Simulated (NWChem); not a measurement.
NMR shielding calculation, with input and output: O3

The run: NMR shielding calculation of O3, SMILES O=[O+][O-]. Method and program: PBE0/6-311+G**, RKS (NWChem 7.3.0).

The geometry comes from this level: PBE0-D4/def2-TZVP.

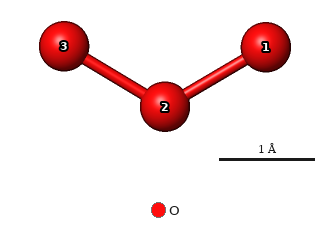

Figure 1. The structure as given in the input (ball-and-stick view, seen on its broad side; atoms are numbered from 1 in the order of the input).

The input
```
start o3
memory 2200 mb
geometry units au noautosym nocenter noautoz
O    1.60381056  -1.01270423   0.77384285
O   -0.43255831  -0.60017702  -0.30122234
O   -1.17125225   1.61288125  -0.47262050
end
basis "ao basis" spherical bse
* library 6-311+G**
end
dft
xc pbe0
grid fine
convergence energy 1e-08
maxiter 100
mulliken
print low
end
property
shielding
end
task dft property
```

Hardware: 1 thread of Intel Xeon (Sapphire Rapids), 16 GiB of memory available, shared host.

Launched with:
```bash
nwchem o3.nw > o3.out
```

Log
```
Northwest Computational Chemistry Package (NWChem) 7.3.0
             --------------------------------------------------------

           Job information
           ---------------

    nwchem branch   = 7.3.0
    use scalapack   = T
    input           = o3.nw
    prefix          = o3.
    data base       = ./o3.db
    status          = startup
    nproc           =        1

           Memory information
           ------------------

    heap     =     72089600 doubles =      550.0 Mbytes
    stack    =     72089597 doubles =      550.0 Mbytes
    global   =    144179200 doubles =     1100.0 Mbytes (distinct from heap & stack)
    total    =    288358397 doubles =     2200.0 Mbytes
    verify   = yes
    hardfail = no

           Directory information
           ---------------------

  0 permanent = .
  0 scratch   = .

                                NWChem Input Module
                                -------------------

                             Geometry "geometry" -> ""
                             -------------------------

 Output coordinates in a.u. (scale by  1.000000000 to convert to a.u.)

  No.       Tag          Charge          X              Y              Z
 ---- ---------------- ---------- -------------- -------------- --------------
    1 O                    8.0000     1.60381056    -1.01270423     0.77384285
    2 O                    8.0000    -0.43255831    -0.60017702    -0.30122234
    3 O                    8.0000    -1.17125225     1.61288125    -0.47262050

      Atomic Mass
      -----------

      O                 15.994910

 Effective nuclear repulsion energy (a.u.)      70.6416483513

            Nuclear Dipole moment (a.u.)
            ----------------------------
        X                 Y               Z
 ---------------- ---------------- ----------------
     0.0000000000     0.0000000000     0.0000000800

            XYZ format geometry
            -------------------
     3
 geometry
 O                     0.84870006    -0.53590004     0.40950003
 O                    -0.22890002    -0.31760002    -0.15940001
 O                    -0.61980004     0.85350006    -0.25010002

 ==============================================================================
                                internuclear distances
 ------------------------------------------------------------------------------
       center one      |      center two      | atomic units |       a.u.
 ------------------------------------------------------------------------------
    2 O                |   1 O                |     2.33939  |     2.33939
    3 O                |   2 O                |     2.33937  |     2.33937
 ------------------------------------------------------------------------------
                         number of included internuclear distances:          2
 ==============================================================================

 ==============================================================================
                                 internuclear angles
 ------------------------------------------------------------------------------
        center 1       |       center 2       |       center 3       |  degrees
 ------------------------------------------------------------------------------
    1 O                |   2 O                |   3 O                |   118.38
 ------------------------------------------------------------------------------
                            number of included internuclear angles:          1
 ==============================================================================

 Summary of "ao basis" -> "" (spherical)
 ------------------------------------------------------------------------------
       Tag                 Description            Shells   Functions and Types
 ---------------- ------------------------------  ------  ---------------------
 *                         6-311+G**                  on all atoms

                              NWChem Property Module
                              ----------------------

  itol2e modified to match energy
  convergence criterion.

                                 NWChem DFT Module
                                 -----------------

                      Basis "ao basis" -> "ao basis" (spherical)
                      -----
  [basis functions not shown]

 Summary of "ao basis" -> "ao basis" (spherical)
 ------------------------------------------------------------------------------
       Tag                 Description            Shells   Functions and Types
 ---------------- ------------------------------  ------  ---------------------
 O                         6-311+G**                10       22   5s4p1d

  Caching 1-el integrals
   Time after variat. SCF:      0.1

     ---------------------------------------------
      Total Density - Mulliken Population Analysis
     ---------------------------------------------

    Atom       Charge   Shell Charges
 -----------   ------   -------------------------------------------------------
    1 O    8     8.41   1.08  0.91  0.91  1.07  2.07  0.86  1.43 -0.06  0.13  0.01
    2 O    8     7.17   1.08  0.91  0.68  1.00  1.66  0.78  1.03 -0.10  0.08  0.05
    3 O    8     8.41   1.08  0.91  0.91  1.07  2.07  0.86  1.43 -0.06  0.13  0.01
   Time prior to 1st pass:      0.1

           Memory utilization after 1st SCF pass:
           Heap Space remaining (MW):       37.96            37964648
          Stack Space remaining (MW):       72.09            72089108

   convergence    iter        energy       DeltaE   RMS-Dens  Diis-err    time
 ---------------- ----- ----------------- --------- --------- ---------  ------
 d= 0,ls=0.0,diis     1   -225.0516585160 -2.96D+02  2.01D-02  2.43D+00     0.5
 d= 0,ls=0.0,diis     2   -224.6598474353  3.92D-01  1.31D-02  7.65D+00     0.8
 d= 0,ls=0.0,diis     3   -225.2386764302 -5.79D-01  2.20D-03  7.19D-02     1.1
 d= 0,ls=0.0,diis     4   -225.2432306894 -4.55D-03  6.84D-04  1.21D-02     1.4
 d= 0,ls=0.0,diis     5   -225.2441836314 -9.53D-04  6.59D-05  4.73D-05     1.7
  Resetting Diis
 d= 0,ls=0.0,diis     6   -225.2441861032 -2.47D-06  4.37D-05  1.32D-05     2.0
 d= 0,ls=0.0,diis     7   -225.2441855195  5.84D-07  1.21D-04  1.93D-05     2.3
 d= 0,ls=0.0,diis     8   -225.2441567711  2.87D-05  9.70D-05  3.16D-04     2.6
 d= 0,ls=0.0,diis     9   -225.2441874015 -3.06D-05  1.00D-06  6.62D-09     3.0
 d= 0,ls=0.0,diis    10   -225.2441874021 -5.35D-10  3.87D-07  7.47D-10     3.3

         Total DFT energy =     -225.244187402079
      One electron energy =     -448.806281914020
           Coulomb energy =      178.227622020793
    Exchange-Corr. energy =      -25.307175860147
 Nuclear repulsion energy =       70.641648351296

 Numeric. integr. density =       23.999999916039

     Total iterative time =      3.2s

     ---------------------------------------------
      Total Density - Mulliken Population Analysis
     ---------------------------------------------

    Atom       Charge   Shell Charges
 -----------   ------   -------------------------------------------------------
    1 O    8     8.13   1.08  0.91  0.91  1.08  1.96  0.89  1.19 -0.03  0.11  0.02
    2 O    8     7.74   1.08  0.91  0.90  1.09  2.00  0.77  0.98 -0.11  0.06  0.06
    3 O    8     8.13   1.08  0.91  0.91  1.08  1.96  0.89  1.19 -0.03  0.11  0.02

     -------------------------------------------
      Total Density - Lowdin Population Analysis
     -------------------------------------------

    Atom       Charge   Shell Charges
 -----------   ------   -------------------------------------------------------
    1 O    8     8.11   1.03  0.95  0.93  0.95  1.94  0.61  1.30  0.14  0.22  0.04
    2 O    8     7.79   1.03  0.95  0.91  0.90  1.89  0.49  1.15  0.13  0.23  0.11
    3 O    8     8.11   1.03  0.95  0.93  0.95  1.94  0.61  1.30  0.14  0.22  0.04

          -----------------------------------------
          Chemical Shielding Tensors (GIAO, in ppm)
          -----------------------------------------

                                NWChem CPHF Module
                                ------------------

  scftype          =     RHF
  nclosed          =       12
  nopen            =        0
  variables        =      648
  # of vectors     =        3
  tolerance        = 0.10D-03
  level shift      = 0.00D+00
  max iterations   =       50
  max subspace     =       30

 SCF residual:    4.7621762195616718E-005

Iterative solution of linear equations
  No. of variables      648
  No. of equations        3
  Maximum subspace       30
        Iterations       50
       Convergence  1.0D-04
        Start time      7.6

   iter   nsub   residual    time
   ----  ------  --------  ---------
     1      3    1.66D+00       8.3
     2      6    2.34D-01       9.1
     3      9    5.23D-02       9.9
     4     12    2.40D-03      10.6
     5     15    1.90D-04      11.3
     6     18    8.44D-06      12.0

 Wrote CPHF data to ./o3.shieldcphf

 Calc. par tensor-> nonrel
      Atom:    1  O
        Diamagnetic
    408.1257     -7.5985     12.0265
     -7.5985    381.2542     -4.5470
     12.0265     -4.5470    390.8956

        Paramagnetic
  -2521.1507    703.5427  -1071.4539
    703.5427  -2097.4815    210.4359
  -1071.4539    210.4359  -1001.5986

        Total Shielding Tensor
  -2113.0250    695.9442  -1059.4274
    695.9442  -1716.2272    205.8889
  -1059.4274    205.8889   -610.7030

           isotropic =   -1479.9851
          anisotropy =   -2347.2099

          Principal Components and Axis System
                 1           2           3
            -3044.7917  -1344.6914    -50.4722

      1         0.7918      0.3784     -0.4794
      2        -0.4744      0.8754     -0.0924
      3         0.3847      0.3006      0.8727

      Atom:    2  O
        Diamagnetic
    393.1082     -8.1434      8.8274
     -8.1434    395.0309     -2.4019
      8.8274     -2.4019    380.0658

        Paramagnetic
  -1777.2349    846.7191   -713.4392
    846.7191  -1860.7931    301.4711
   -713.4392    301.4711   -675.3978

        Total Shielding Tensor
  -1384.1266    838.5757   -704.6119
    838.5757  -1465.7622    299.0693
   -704.6119    299.0693   -295.3320

           isotropic =   -1048.4070
          anisotropy =   -2168.4433

          Principal Components and Axis System
                 1           2           3
            -2494.0358   -711.2802     60.0951

      1        -0.6906      0.5415     -0.4794
      2         0.6534      0.7514     -0.0924
      3        -0.3102      0.3771      0.8727

      Atom:    3  O
        Diamagnetic
    385.4866    -12.5949     -0.9405
    -12.5949    410.9746     -4.1436
     -0.9405     -4.1436    383.8144

        Paramagnetic
  -1958.7926    827.6571   -749.3621
    827.6571  -2835.7251    200.4174
   -749.3621    200.4174   -825.6850

        Total Shielding Tensor
  -1573.3060    815.0622   -750.3027
    815.0622  -2424.7504    196.2738
   -750.3027    196.2738   -441.8706

           isotropic =   -1479.9757
          anisotropy =   -2347.2631

          Principal Components and Axis System
                 1           2           3
            -3044.8177  -1344.6574    -50.4519

      1        -0.5563      0.6787     -0.4794
      2         0.8011      0.5913     -0.0924
      3        -0.2208      0.4355      0.8727

 Task  times  cpu:       12.1s     wall:       12.1s
 Total times  cpu:       12.2s     wall:       12.2s
```

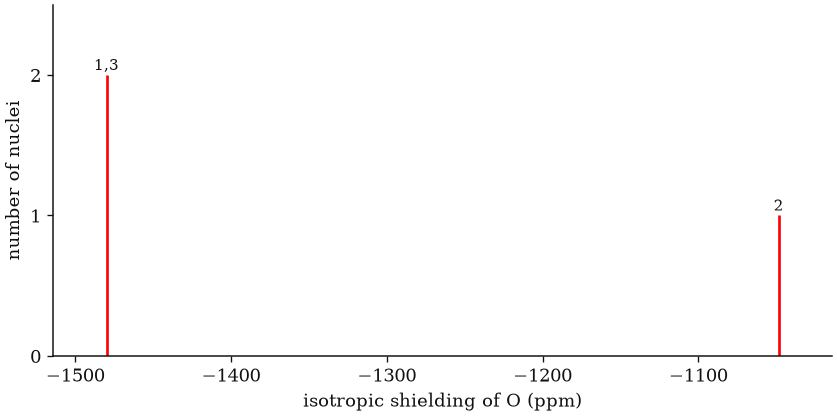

Figure 2. Isotropic shieldings of the oxygen nuclei in this fixed geometry, labelled by atom number; shielding grows to the right, so chemical shift grows to the left. The least shielded is O1 (−1480.0 ppm), the most shielded O2 (−1048.4 ppm).

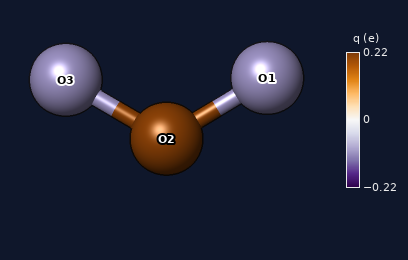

Figure 3. Löwdin charges, as the colour of each atom (ball-and-stick view, seen at a tilt; atoms are numbered from 1 in the order of the input). By element: O −0.11 to +0.21 e.

Results in brief

```json
{"quantity": "outcome", "value": "converged"}
{"quantity": "total energy", "value": "−225.244187 hartree"}
{"quantity": "isotropic shielding, O", "value": "−1480.0 to −1048.4 ppm"}
{"quantity": "wall time", "value": "13 s"}
{"quantity": "peak memory", "value": "0.11 GiB"}
```
